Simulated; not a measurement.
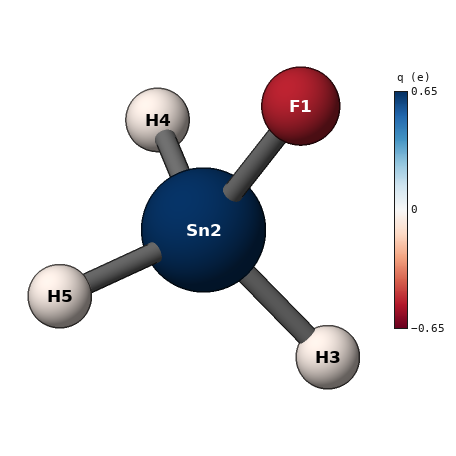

Atoms are coloured by their Mulliken charges. Computed geometry: PBE0-D4/def2-TZVP optimisation. No frequency run is at hand to confirm it as a minimum. Properties computed with RKS PBE0-D4/def2-TZVP, core potentials on Sn.

Give the Mulliken charges atom by atom.

| atom | value (e) |
| --- | --- |
| F1 | −0.50 |
| Sn2 | 0.64 |
| H3 | −0.05 |
| H4 | −0.05 |
| H5 | −0.05 |

Mulliken values depend strongly on the basis set and can even reverse the polarity of a bond.

The PBE0-D4/def2-TZVP relaxation behind this (5 atoms in its input) took 8.5 s of wall time on 2 threads (processor not recorded). The program was a development build.
